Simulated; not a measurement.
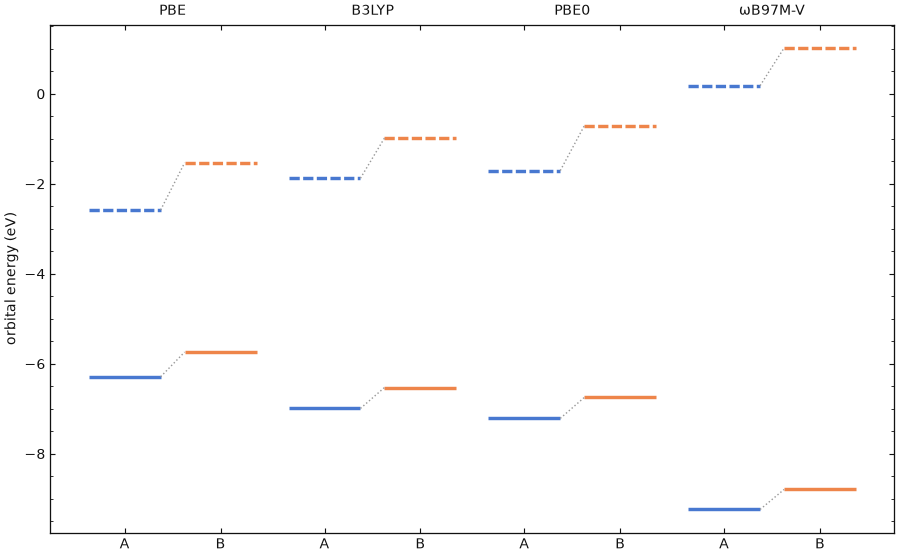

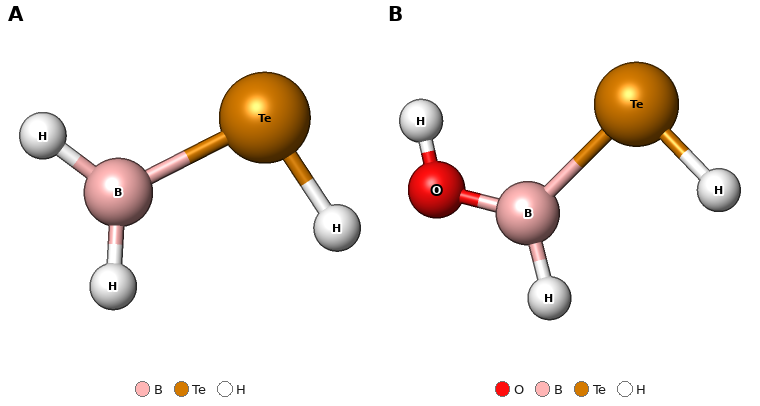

One change: A, BH₃Te (SMILES B[TeH]), becomes B, BH₃TeO (SMILES OB[TeH]). H on B is replaced by OH. HOMO (solid) and LUMO (dashed) computed in def2-TZVPP at PBE0-D4/def2-TZVP geometries, both minima by their frequencies, gas phase. Empty levels above zero depend strongly on the basis.

What does the change do to HOMO and LUMO?

PBE: the HOMO rises by 0.55 eV, the LUMO rises by 1.05 eV, and the separation goes from 3.71 to 4.21 eV. B3LYP: the HOMO rises by 0.46 eV, the LUMO rises by 0.89 eV, and the separation goes from 5.12 to 5.55 eV. PBE0: the HOMO rises by 0.47 eV, the LUMO rises by 1.00 eV, and the separation goes from 5.51 to 6.04 eV. ωB97M-V: the HOMO rises by 0.44 eV, the LUMO rises by 0.84 eV, and the separation goes from 9.42 to 9.82 eV.

Do the functionals agree on the effect?

They agree on the direction for both levels; the HOMO shift lies between 0.44 and 0.55 eV and the LUMO shift between 0.84 and 1.05 eV, while the separations themselves differ by up to 5.7 eV between functionals.

Note: core potentials past krypton; spin-orbit coupling is left out, and with Te it can shift these values.
